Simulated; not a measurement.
## Run report: InAs, geometry relaxation

The run: geometry relaxation of InAs (Fm-3m, 2 atoms in the cell). Method and program: DFT, PBE, PAW with the program's default frozen-core files, scalar-relativistic, no spin polarisation.

The structure was built on a prototype by a generator; it need not be a known phase. Its volume is 0.78 times that of the source entry. It belongs to a series of runs on one base structure; here: rocksalt relaxed under pressure, PAW files. Figures and captions count atoms from 1; the log counts them from 0 in places.

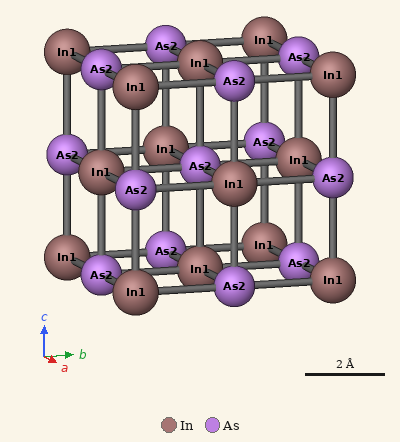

Fig. 1: The starting structure (ball-and-stick view of the cell 4 times as large as that of the calculation, set on its symmetry axes, seen slightly off an axis; atoms are numbered from 1 in the order of the input). Near neighbours in the crystal (not all of them lie inside the picture): In has 6 As at 2.65 Å; As has 6 In at 2.65 Å.

Input
```yaml
crystal:
  lattice:
    - [0.0, 2.6465133249, 2.6465133249]
    - [2.6465133249, 0.0, 2.6465133249]
    - [2.6465133249, 2.6465133249, 0.0]
  atoms:
    - { symbol: In, position: [0.0, 0.0, 0.0] }
    - { symbol: As, position: [0.5, 0.5, 0.5] }
kpoints:
  mp_grid: { grid: [13, 13, 13] }
scf:
  occupations: { method: fermi_dirac, width: 0.05 }
hamiltonian:
  xc: pbe
  pseudopotentials: { kind: paw }
output:
  forces: true
  stress: true
  eigenvalues: true
relax:
  f_tol: 0.005
  max_steps: 40
  cell: { p_target: 28.0, stress_tol: 0.03 }
```

Hardware: 1 thread of AMD EPYC (Zen 5), 128 GiB of memory available, shared host.

Launched with:
```bash
dft run input.yaml --threads 1 --pin off --max-ram 3584MiB --backend cpu --events-out ev --progress --plain --runs-dir out
```

Output
```
Engine: dft, x86_64-unknown-linux-gnu
Pseudopotentials: kind: paw
Pseudopotential: In, paw, valence charge 13, recommended cutoff 420 eV (normal), In.paw
Pseudopotential: As, paw, valence charge 15, recommended cutoff 420 eV (normal), As.paw
Functional definition: PBE
  parameter kappa = 0.804
  parameter beta = 0.06672455060314922
  exchange = pbe_x(kappa = kappa, mu = beta*pi^2/3)
  correlation = pbe_c(beta = beta)
Crystal: 2 atoms, lattice volume = 37.073 Å³
Basis set: ecut = 420 eV, 725 PW (Γ), exchange–correlation on 54×54×54 points (8 copies of the dense FFT grid, shifted against one another)
Bands: 18, of which v1, the nominal top of the filled ones, is band 14 counted from 1 (13 counted from 0)
Symmetry: 48 space group operations
Space group: Fm-3m (ITA 225), of the structure as read, at distance tolerance 3.3e-5 Å
k-points: 84 of 2197
Non-local potential: In, projectors of the file, l = 0: 2, l = 1: 2, l = 2: 2, l = 3: 2
Non-local potential: As, projectors of the file, l = 0: 2, l = 1: 2, l = 2: 3, l = 3: 1
PAW form: soft (Blöchl's): semilocal exchange-correlation on the pseudo side does not see the compensation charge
PAW one-centre angular grid: In, 590 points (default); XC on 64 Gauss nodes
PAW one-centre angular grid: As, 590 points (default); XC on 64 Gauss nodes
Initial density: superposition of atomic densities (neutral atoms: chi_scale 0, normalization atom), corrected by the library's trained network
Initial wavefunctions: pseudopotential atomic-orbital guess
Functional: x = pbe(κ = 0.804, μ = 0.2195149727645171), c = pbe(β = 0.06672455060314922)
SCF iter   1: F=—  HF=-10453.365503 eV  |F-HF|=—  |Δ(HF+E_count)|=         —  Δρ=1.87e-3  dr2=2.22e-3  ethr=1.77e-3  ⟨swp⟩=5.9  Hψ=7620  notcnv=0
preconditioner: auto → Kerker (q_TF=auto, 2.604 Å⁻¹)  [metal: Δε(μ)=0.056 eV  Ē_g=16.011 eV  σ=0.050 eV  W_gap=0.27  n_scr=14 (ndim 8)  ℏωp=25.9 eV  f_vac=0.000  D(μ)=0.93/eV (n_scr^D=8)]
SCF iter   2: F=—  HF=-10453.364336 eV  |F-HF|=—  |Δ(HF+E_count)|=   1.17e-3  Δρ=1.34e-3  dr2=9.30e-4  ethr=7.93e-6  ⟨swp⟩=1.9  Hψ=2482  notcnv=0
SCF iter   3: F=—  HF=-10453.364217 eV  |F-HF|=—  |Δ(HF+E_count)|=   1.18e-4  Δρ=4.83e-4  dr2=7.73e-5  ethr=3.32e-6  ⟨swp⟩=2.0  Hψ=2467  notcnv=0
SCF iter   4: F=—  HF=-10453.364168 eV  |F-HF|=—  |Δ(HF+E_count)|=   4.92e-5  Δρ=2.83e-4  dr2=2.09e-5  ethr=2.76e-7  ⟨swp⟩=2.0  Hψ=2477  notcnv=0
SCF iter   5: F=—  HF=-10453.364170 eV  |F-HF|=—  |Δ(HF+E_count)|=   2.01e-6  Δρ=1.47e-4  dr2=5.04e-6  ethr=7.46e-8  ⟨swp⟩=3.0  Hψ=2698  notcnv=0
SCF iter   6: F=—  HF=-10453.364172 eV  |F-HF|=—  |Δ(HF+E_count)|=   1.28e-6  Δρ=5.20e-5  dr2=8.01e-7  ethr=1.80e-8  ⟨swp⟩=2.0  Hψ=2656  notcnv=0
SCF iter   7: F=-10453.364171 eV  HF=-10453.364171 eV  |F-HF|=4.06e-8  |Δ(HF+E_count)|=   2.33e-7  Δρ=1.23e-5  dr2=5.71e-8  ethr=3.57e-10  ⟨swp⟩=3.2  Hψ=6032  notcnv=0
SCF 1 converged in 7 iterations: F = -10453.364171 eV  dr2 = 5.71e-8
  greatest PAW one-centre occupation: 0.999 electrons in one spin orbital (limit 2), on the As atom at site 1 (counted from 0), in its partial waves of l = 2
relax step   1: F+E_penalty+E_count = -10453.36417127 eV  Δ(F+E_penalty+E_count) = +0.000e0 eV  max|allowed force component| = 1.611e-30 eV/Å  Δτ_max = 0.0000 Å  P = +27.709 GPa  Ω = 37.073 Å³  (7 SCF iters, dr2 threshold 1.00e-7 eV, accepted)
Crystal: 2 atoms, lattice volume = 36.928 Å³
Initial density: handed on by an earlier stage of this run
Initial wavefunctions: those handed on with the density
iter 1 solved again at ethr=4.77e-8 eV; its pass at ethr=3.10e-3 eV (dr2=1.34e-5 eV) is discarded
SCF iter   1: F=—  HF=-10453.338852 eV  |F-HF|=—  |Δ(HF+E_count)|=         —  Δρ=1.73e-4  dr2=1.40e-5  ethr=4.77e-8  ⟨swp⟩=2.7  Hψ=8537  notcnv=0
preconditioner: auto → Kerker (q_TF=auto, 2.605 Å⁻¹)  [metal: Δε(μ)=0.048 eV  Ē_g=16.018 eV  σ=0.050 eV  W_gap=0.23  n_scr=14 (ndim 8)  ℏωp=25.9 eV  f_vac=0.000  D(μ)=0.90/eV (n_scr^D=8)]
SCF iter   2: F=—  HF=-10453.338851 eV  |F-HF|=—  |Δ(HF+E_count)|=   1.75e-6  Δρ=1.09e-4  dr2=5.23e-6  ethr=4.77e-8  ⟨swp⟩=1.0  Hψ=1512  notcnv=0
SCF iter   3: F=—  HF=-10453.338850 eV  |F-HF|=—  |Δ(HF+E_count)|=   5.92e-7  Δρ=2.59e-5  dr2=3.01e-7  ethr=1.87e-8  ⟨swp⟩=2.9  Hψ=2589  notcnv=0
SCF iter   4: F=-10453.338850 eV  HF=-10453.338850 eV  |F-HF|=2.46e-8  |Δ(HF+E_count)|=   1.14e-7  Δρ=1.16e-5  dr2=3.31e-8  ethr=7.14e-10  ⟨swp⟩=5.2  Hψ=6935  notcnv=0
SCF 2 converged in 4 iterations: F = -10453.338850 eV  dr2 = 3.31e-8
relax step   2: F+E_penalty+E_count = -10453.33884999 eV  Δ(F+E_penalty+E_count) = +2.532e-2 eV  max|allowed force component| = 6.245e-30 eV/Å  Δτ_max = 0.0000 Å  P = +28.410 GPa  Ω = 36.928 Å³  energy of the carried Pulay correction = +6.225e-5 eV  (4 SCF iters, dr2 threshold 2.00e-7 eV, rejected (line search))
Crystal: 2 atoms, lattice volume = 37.012 Å³
iter 1 solved again at ethr=1.57e-8 eV; its pass at ethr=3.10e-3 eV (dr2=4.40e-6 eV) is discarded
SCF iter   1: F=—  HF=-10453.353711 eV  |F-HF|=—  |Δ(HF+E_count)|=         —  Δρ=1.01e-4  dr2=4.52e-6  ethr=1.57e-8  ⟨swp⟩=2.7  Hψ=8553  notcnv=0
preconditioner: auto → Kerker (q_TF=auto, 2.604 Å⁻¹)  [metal: Δε(μ)=0.052 eV  Ē_g=16.006 eV  σ=0.050 eV  W_gap=0.25  n_scr=14 (ndim 8)  ℏωp=25.9 eV  f_vac=0.000  D(μ)=0.91/eV (n_scr^D=8)]
SCF iter   2: F=—  HF=-10453.353708 eV  |F-HF|=—  |Δ(HF+E_count)|=   3.60e-6  Δρ=6.25e-5  dr2=1.65e-6  ethr=1.57e-8  ⟨swp⟩=1.0  Hψ=1526  notcnv=0
SCF iter   3: F=—  HF=-10453.353708 eV  |F-HF|=—  |Δ(HF+E_count)|=   3.17e-8  Δρ=1.47e-5  dr2=1.02e-7  ethr=5.89e-9  ⟨swp⟩=2.8  Hψ=2661  notcnv=0
SCF iter   4: F=—  HF=-10453.353708 eV  |F-HF|=—  |Δ(HF+E_count)|=   4.66e-8  Δρ=6.63e-6  dr2=1.02e-8  ethr=3.64e-10  ⟨swp⟩=2.0  Hψ=2689  notcnv=0
SCF iter   5: F=—  HF=-10453.353708 eV  |F-HF|=—  |Δ(HF+E_count)|=   7.52e-9  Δρ=1.29e-6  dr2=7.43e-10  ethr=3.64e-11  ⟨swp⟩=2.0  Hψ=1833  notcnv=0
SCF iter   6: F=—  HF=-10453.353708 eV  |F-HF|=—  |Δ(HF+E_count)|=  5.77e-10  Δρ=3.95e-7  dr2=7.49e-11  ethr=2.65e-12  ⟨swp⟩=2.0  Hψ=1847  notcnv=0
SCF iter   7: F=-10453.353708 eV  HF=-10453.353708 eV  |F-HF|=0.00e0  |Δ(HF+E_count)|=  2.73e-11  Δρ=6.40e-8  dr2=1.01e-12  ethr=1.00e-12  ⟨swp⟩=5.0  Hψ=6686  notcnv=0
SCF 3 converged in 7 iterations: F = -10453.353708 eV  dr2 = 1.01e-12
relax step   3: F+E_penalty+E_count = -10453.35370759 eV  Δ(F+E_penalty+E_count) = +1.046e-2 eV  max|allowed force component| = 6.245e-31 eV/Å  Δτ_max = 0.0000 Å  P = +27.999 GPa  Ω = 37.012 Å³  energy of the carried Pulay correction = +2.588e-5 eV  (7 SCF iters, accepted)
Initial wavefunctions: pseudopotential atomic-orbital guess (no wavefunctions were taken with the density)
iter 1 solved again at ethr=2.15e-7 eV; its pass at ethr=3.10e-3 eV (dr2=6.01e-5 eV) is discarded
SCF iter   1: F=—  HF=-10453.353674 eV  |F-HF|=—  |Δ(HF+E_count)|=         —  Δρ=3.72e-6  dr2=8.18e-10  ethr=2.15e-7  ⟨swp⟩=2.5  Hψ=10839  notcnv=0
eigensolver tolerance schedule: the retry pair's looser diagonalisation over-reported the residual by 73432.92 of it (diagonalisation noise at an unbounded share of the residual, at the tolerance the schedule requests for it); recorded, not acted on — ethr = c·dr2/N_el stays at c = 1.0e-1
preconditioner: auto → Kerker (q_TF=auto, 2.604 Å⁻¹)  [metal: Δε(μ)=0.051 eV  Ē_g=16.006 eV  σ=0.050 eV  W_gap=0.25  n_scr=14 (ndim 8)  ℏωp=25.9 eV  f_vac=0.000  D(μ)=0.91/eV (n_scr^D=8)]
SCF iter   2: F=—  HF=-10453.353673 eV  |F-HF|=—  |Δ(HF+E_count)|=   1.18e-6  Δρ=2.23e-6  dr2=3.68e-10  ethr=2.92e-12  ⟨swp⟩=3.0  Hψ=3701  notcnv=0
SCF iter   3: F=—  HF=-10453.353673 eV  |F-HF|=—  |Δ(HF+E_count)|=  3.17e-10  Δρ=5.94e-7  dr2=9.45e-11  ethr=1.31e-12  ⟨swp⟩=2.0  Hψ=2270  notcnv=0
SCF iter   4: F=—  HF=-10453.353673 eV  |F-HF|=—  |Δ(HF+E_count)|=  3.46e-11  Δρ=3.10e-7  dr2=2.72e-11  ethr=1.00e-12  ⟨swp⟩=2.0  Hψ=2475  notcnv=0
SCF iter   5: F=—  HF=-10453.353673 eV  |F-HF|=—  |Δ(HF+E_count)|=  5.46e-12  Δρ=2.65e-7  dr2=1.45e-11  ethr=1.00e-12  ⟨swp⟩=2.0  Hψ=1939  notcnv=0
SCF iter   6: F=-10453.353673 eV  HF=-10453.353673 eV  |F-HF|=1.82e-12  |Δ(HF+E_count)|=  1.46e-11  Δρ=9.97e-8  dr2=2.03e-12  ethr=1.00e-12  ⟨swp⟩=4.0  Hψ=5987  notcnv=0
SCF 4 converged in 6 iterations: F = -10453.353673 eV  dr2 = 2.03e-12
relax step   4: F+E_penalty+E_count = -10453.35367284 eV  Δ(F+E_penalty+E_count) = +3.475e-5 eV  max|allowed force component| = 1.742e-30 eV/Å  Δτ_max = 0.0000 Å  P = +27.999 GPa  Ω = 37.012 Å³  stress off target by 7.67e-4 GPa  SCF on the basis re-selected at this cell (its energy is not comparable with the rows above)  (6 SCF iters)
```

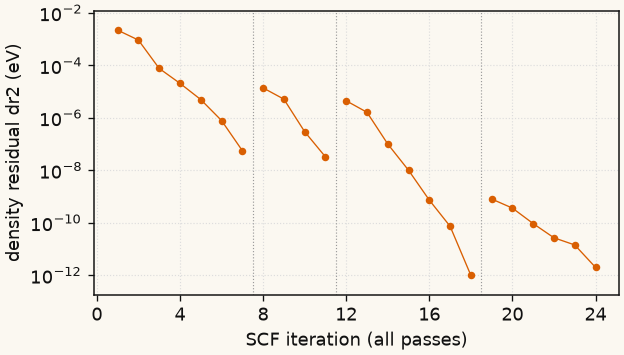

Fig. 2: Convergence of the self-consistent field: density residual dr2 against the SCF iteration. The dotted lines part the SCF passes of the relaxation: geometry steps, rejected trials and re-solves on a re-selected basis. The passes take 7, 4, 7 and 6 iterations.

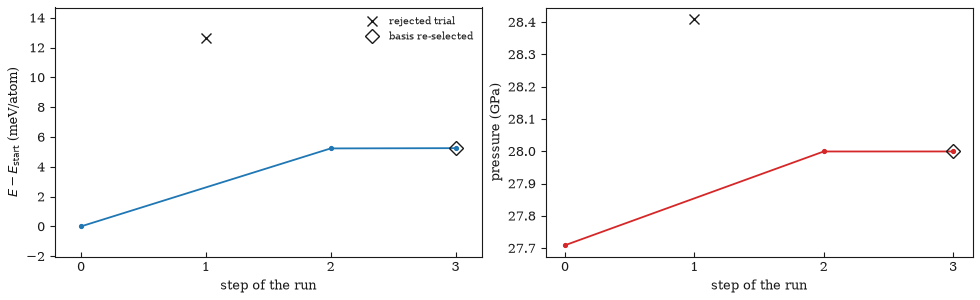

Fig. 3: Progress of the relaxation, step by step (the first geometry is step 0 here and step 1 in the log). After 2 geometry steps the energy has risen by 5.2 meV per atom. All forces vanish by symmetry, so only the cell relaxes. The pressure goes from 27.71 to 28.00 GPa. The line search rejected the trial step at point 1 (counted from 0) and went back. The atoms keep their places relative to the cell (all moves are under 0.005 Å). A last SCF at the same geometry on a re-selected plane-wave basis shifts the energy by +0.0 meV per atom.

```
basis re-selected at this cell: Δ(F+E_penalty+E_count) = +3.475e-5 eV, ΔP = +0.000 GPa vs the last step (what re-selecting the basis moved, of the pressure what is left beyond the Pulay correction that the steps carried, after the strain that the cell walked since its last selection, with what the two solves' SCF thresholds leave and, on support functions, any second-order correction that the steps lacked; it is no measure of the basis error at this ecutwfc). This SCF's stress stands 7.67e-4 GPa from its target on what of the cell is left free (relax.cell.stress_tol is 3.00e-2 GPa) and its largest allowed force component is 1.74e-30 eV/Å (relax.f_tol is 5.00e-3 eV/Å): within both
SCF converged after 6 iterations
Free energy (F): -10453.353673 eV
Harris-Foulkes:  -10453.353673 eV  (|F-HF|=1.82e-12)
Internal energy: -10453.346276 eV  (E = F + TS)
E sigma→0 (E₀):  -10453.349975 eV
Entropy (-TS):   -0.007397 eV (-3.698 meV/atom)
Fermi energy:    14.080831 eV
--- Per-component energies (eV) ---
  E_band       = -150.779803
  E_kinetic    = 354.022818
  E_local      = -2410.940261  (includes V_loc(G=0)·N_el)
  E_nonlocal   = -303.005363
  E_hartree    = 1231.899249
  E_xc         = -298.362130
  E_vxc        = -183.789841  (∫ρ·V_xc dr)
  E_paw        = -5990.014543  (= ΣΔE_a)
  E_vpaw       = -70.865650  (= ΣTr[D̂ρ^β])
  E_aug_tail   = 0.000035  (compensation charges beyond the density's cutoff)
  E_ewald      = -3036.946081
  E_smearing   = -0.007397  (= −TS)
  E_closure    = -0.000000  (closes the sum)
  Σ components = -10453.353673   (vs F -10453.353673, Δ=0.00e0)
--- Forces (eV/Å), atoms counted from 1 ---
  atom   1  In     0.00000000    -0.00000000     0.00000000
  atom   2  As    -0.00000000     0.00000000    -0.00000000
  max |Σ_I F_I| component: 2.89e-30 eV/Å
--- Stress (GPa, compression-positive) ---
       27.999233      -0.000000      -0.000000
       -0.000000      27.999233      -0.000000
       -0.000000      -0.000000      27.999233
  P = ⅓ Tr σ = 27.9992 GPa (279.992 kbar)
--- Band table (eV; the first three rows and the last of 84) ---
  k-point 0: bands = ["-21.2322", "-21.2322", "-21.2166", "-21.2166", "-21.2166", "-0.6987", "-0.6987", "-0.6705", "-0.6705", "-0.6705", "-0.0251", "13.7127", "13.7127", "13.7127", "15.4938", "21.5316", "21.5316", "21.5316"]
  k-point 1: bands = ["-21.2321", "-21.2321", "-21.2165", "-21.2164", "-21.2164", "-0.7051", "-0.7051", "-0.6719", "-0.6647", "-0.6647", "0.0622", "12.7739", "13.7313", "13.7313", "16.2705", "20.8170", "21.4869", "21.4869"]
  k-point 2: bands = ["-21.2318", "-21.2318", "-21.2163", "-21.2160", "-21.2160", "-0.7258", "-0.7258", "-0.6777", "-0.6458", "-0.6458", "0.3232", "11.2586", "13.7905", "13.7905", "17.1342", "20.2997", "20.7064", "20.7064"]
  k-point 83: bands = ["-21.2324", "-21.2298", "-21.2153", "-21.2145", "-21.2119", "-1.1861", "-0.7342", "-0.6579", "-0.6249", "-0.4955", "4.1913", "8.1612", "9.2361", "9.3496", "17.0997", "19.0125", "20.7973", "21.8992"]
--- Relaxed structure (3 steps of the walk, 2 accepted, 1 SCFs on fresh bases) ---
  F+E_penalty+E_count = -10453.35367284 eV   max|allowed force component| = 1.742e-30 eV/Å   (the final SCF, on the basis selected at the relaxed cell)
  cell:  # Å, volume = 37.0122 Å³
    - [-4.0762976263164716e-34, 2.6450767808210527, 2.6450767808210527]
    - [2.6450767808210527, -6.114446439474709e-34, 2.6450767808210527]
    - [2.6450767808210527, 2.6450767808210527, -1.8343339318424123e-33]
  atoms:
    - { symbol: In, position: [-8.025491513569159e-49, 6.625070175630917e-49, 1.3196277992110362e-48] }
    - { symbol: As, position: [0.5, 0.5, 0.5] }
```

Trajectory as extended XYZ (Å, eV, eV/Å), 4 frames, from step=1 to step=4
```
2
Lattice="0.0000 2.6465 2.6465 2.6465 0.0000 2.6465 2.6465 2.6465 0.0000" Properties=species:S:1:pos:R:3:forces:R:3 step=1 energy=-10453.36417 pressure_GPa=27.71
In    0.0000    0.0000    0.0000    0.0000   0.0000   0.0000
As    2.6465    2.6465    2.6465    0.0000   0.0000   0.0000
2
Lattice="0.0000 2.6431 2.6431 2.6431 0.0000 2.6431 2.6431 2.6431 0.0000" Properties=species:S:1:pos:R:3:forces:R:3 step=2 energy=-10453.33885 pressure_GPa=28.41 accepted=F
In    0.0000    0.0000    0.0000    0.0000   0.0000   0.0000
As    2.6431    2.6431    2.6431    0.0000   0.0000   0.0000
2
Lattice="0.0000 2.6451 2.6451 2.6451 0.0000 2.6451 2.6451 2.6451 0.0000" Properties=species:S:1:pos:R:3:forces:R:3 step=3 energy=-10453.35371 pressure_GPa=28.00
In    0.0000    0.0000    0.0000    0.0000   0.0000   0.0000
As    2.6451    2.6451    2.6451    0.0000   0.0000   0.0000
2
Lattice="0.0000 2.6451 2.6451 2.6451 0.0000 2.6451 2.6451 2.6451 0.0000" Properties=species:S:1:pos:R:3:forces:R:3 step=4 energy=-10453.35367 pressure_GPa=28.00
In    0.0000    0.0000    0.0000    0.0000   0.0000   0.0000
As    2.6451    2.6451    2.6451    0.0000   0.0000   0.0000
```

Key numbers

| quantity | value |
| --- | --- |
| outcome | converged |
| space group (tolerance 0.01 Å) | Fm-3m (225) |
| electrons treated | 28 |
| free energy | −10453.3537 eV |
| Fermi energy | 14.081 eV |
| pressure | 28.00 GPa |
| final volume | 37.01 Å³ |
| largest force (length of the vector) at the end | under 0.001 eV/Å |
| final cell | a = 3.741 Å, b = 3.741 Å, c = 3.741 Å, α = 60.00°, β = 60.00°, γ = 60.00° |
| wall time | 4.9 s |
| peak memory | 0.43 GiB |

Notes

The cell was relaxed to the target pressure of the input; what is minimised is then the enthalpy E + pV.
